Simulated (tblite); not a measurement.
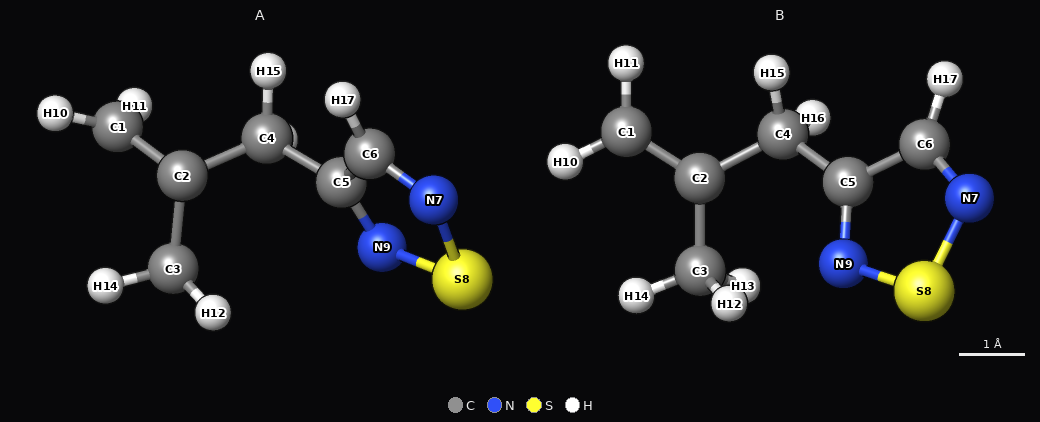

Two geometries of C₆H₈N₂S (charge +1, multiplicity 2), drawn at one scale. One is the start of a relaxation, the other its converged end. Style: ball-and-stick. Shown at a tilt.

Computed with GFN2-xTB geometry optimisation, gas phase (tblite 0.8.0). 

> Which of the two is the end point?

Structure B is the relaxed one. H17 moves most after the best rigid fit: 1.79 Å. Largest moves by element: H 1.79 Å, N 1.37 Å, S 1.24 Å, C 0.78 Å. Among the contacts that change: C1–C2 1.486 → 1.356 Å, S8–N9 1.726 → 1.619 Å, C5–C6 1.349 → 1.433 Å, C2–C3 1.542 → 1.469 Å. Bond angles that change, for instance: C1–C2–C3 104.5° → 121.8°, C1–C2–C4 106.2° → 119.4°, H12–C3–H13 114.1° → 104.1°. Among other motions, torsion angles change about C4–C5 by about 75°. After 181 geometry steps the energy has fallen by 71.4 kcal/mol. The run took 2.3 s on 1 thread of Arm Neoverse N1, with other jobs on the host.
